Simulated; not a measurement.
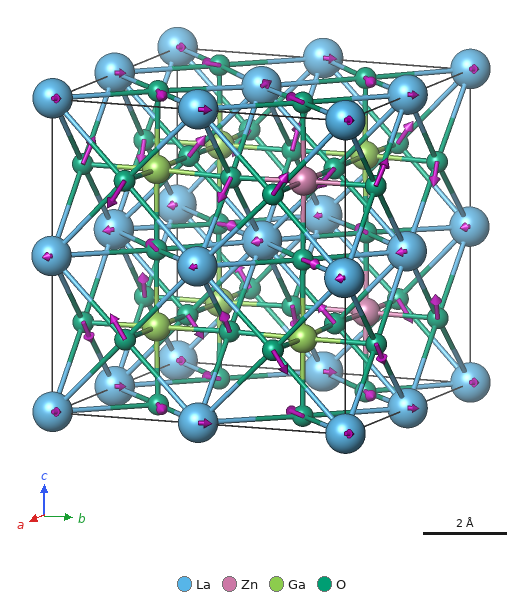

A relaxation of a defect cell of composition La8Zn2Ga6O24. The starting structure is drawn; purple arrows show the displacements, 2 times their true length.

The picture is a ball-and-stick view of the cell of the calculation, reduced to other axes, seen slightly off an axis. Lengths and directions refer to the drawn axes.

All numbers below come from DFT, PBEsol, PAW, plane waves.

The input:
```yaml
crystal:
  lattice:
    - [7.729308, 0.000000, 0.000000]
    - [0.000000, 7.729308, 0.000000]
    - [0.000000, 0.000000, 7.729308]
  atoms:
    - { symbol: La, position: [0.999270, 0.998984, 0.002434] }
    - { symbol: La, position: [0.001284, 0.002997, 0.499958] }
    - { symbol: La, position: [0.000793, 0.498662, 0.002041] }
    - { symbol: La, position: [0.003364, 0.499223, 0.502399] }
    - { symbol: La, position: [0.502357, 0.999155, 0.002158] }
    - { symbol: La, position: [0.503613, 0.003483, 0.501645] }
    - { symbol: La, position: [0.498154, 0.502062, 0.994583] }
    - { symbol: La, position: [0.496817, 0.501024, 0.501999] }
    - { symbol: Zn, position: [0.249695, 0.247781, 0.249319] }
    - { symbol: Zn, position: [0.247105, 0.752035, 0.750158] }
    - { symbol: Ga, position: [0.251846, 0.250227, 0.750248] }
    - { symbol: Ga, position: [0.251329, 0.748572, 0.247270] }
    - { symbol: Ga, position: [0.749170, 0.248413, 0.246305] }
    - { symbol: Ga, position: [0.746557, 0.250082, 0.748711] }
    - { symbol: Ga, position: [0.751548, 0.748746, 0.249971] }
    - { symbol: Ga, position: [0.749444, 0.751475, 0.752433] }
    - { symbol: O, position: [0.249289, 0.252766, 0.997547] }
    - { symbol: O, position: [0.247918, 0.250226, 0.504404] }
    - { symbol: O, position: [0.249943, 0.753396, 0.001132] }
    - { symbol: O, position: [0.249155, 0.754285, 0.499801] }
    - { symbol: O, position: [0.749605, 0.250570, 0.003091] }
    - { symbol: O, position: [0.751496, 0.251261, 0.497287] }
    - { symbol: O, position: [0.745473, 0.750341, 0.002887] }
    - { symbol: O, position: [0.750406, 0.750427, 0.496251] }
    - { symbol: O, position: [0.002665, 0.253590, 0.248577] }
    - { symbol: O, position: [0.003738, 0.255539, 0.747235] }
    - { symbol: O, position: [0.001429, 0.748227, 0.246832] }
    - { symbol: O, position: [0.002168, 0.750318, 0.751755] }
    - { symbol: O, position: [0.499789, 0.250855, 0.251629] }
    - { symbol: O, position: [0.501114, 0.248016, 0.748326] }
    - { symbol: O, position: [0.501249, 0.750138, 0.252702] }
    - { symbol: O, position: [0.495869, 0.751162, 0.744236] }
    - { symbol: O, position: [0.246883, 0.999328, 0.251378] }
    - { symbol: O, position: [0.246535, 0.999525, 0.748064] }
    - { symbol: O, position: [0.248799, 0.498763, 0.254486] }
    - { symbol: O, position: [0.248844, 0.502997, 0.749593] }
    - { symbol: O, position: [0.751494, 0.999444, 0.249813] }
    - { symbol: O, position: [0.752664, 0.000916, 0.756569] }
    - { symbol: O, position: [0.750626, 0.502278, 0.247804] }
    - { symbol: O, position: [0.747151, 0.498599, 0.753895] }
  symmetry: { detect: false }
kpoints:
  mp_grid: { grid: [1, 1, 1], shift: [0.25, 0.25, 0.25] }
hamiltonian:
  xc: pbesol
scf:
  occupations: { method: fermi_dirac, width: 0.01 }
relax:
  f_tol: 0.03
  max_steps: 80
  escape_saddle: false
  adjacent_minimum: "off"
output:
  forces: true
  eigenvalues: true
  populations: true
```

Command:
```bash
dft run in.yaml --threads 7 --pin off --max-ram 13300MiB --runs-dir r --events-out ev --progress --plain
```

What happened in the run?

Answer. After 8 accepted moves (9 points after the start) the energy has fallen by 2.437 eV per cell of the calculation. The largest force component goes from 1.6 to 0.018 eV/Å. The line search rejected the trial step at point 1 of the run. The largest moves, 0.42 Å, are those of O22 and O38. O38 goes along [0 −2 −3]. By element the largest moves are O 0.42 Å, La 0.18 Å, Ga 0.04 Å, Zn 0.02 Å. The cell doesn't change. Some distances before and after: La5–O38 2.710 → 3.229 Å, La7–O32 2.730 → 3.238 Å, La8–O30 2.730 → 3.217 Å, La5–O37 2.715 → 3.203 Å. Among the angles between lasting bonds that change: Ga15–O24–Ga16 179.8° → 155.9°, Ga13–O21–Ga14 179.0° → 155.9°, Zn10–O28–Ga16 179.3° → 156.3°.

Limits of the set-up: the periodic images lie only 7.7 Å apart, so the values are limited by the cell's size.

The PBEsol relaxation behind this (40 atoms in its input) needed 40 s (wall time) on 7 threads of Arm Neoverse V2. The host was shared, so the time is rough. The program was a development build.
